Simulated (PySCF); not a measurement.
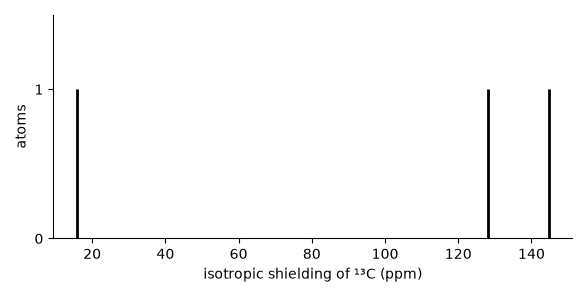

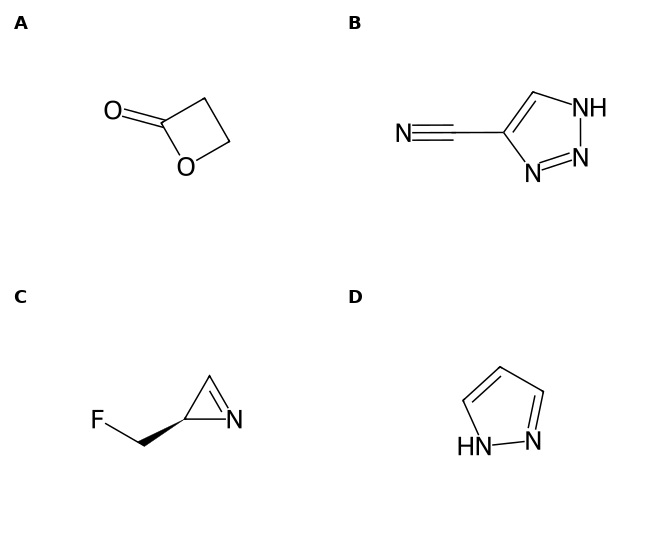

The sticks are computed shieldings of one of the molecules, for one fixed geometry (GFN2-xTB) with near-equal lines merged to their mean. Low shielding means a high chemical shift. Method: GIAO PBE0/pcSseg-1 NMR shielding, non-relativistic, gas phase (PySCF 2.14.0).

Match the spectrum to a structure.

A, `O=C1CCO1`. Its 3 C atoms give lines at 15.8, 128.0, 144.7 ppm.

Cost: 4 timed runs behind this (PBE0/pcSseg-1 NMR shielding; inputs of 9 atoms) took 4.6 to 10 s of wall time each, on one thread (processor not recorded).
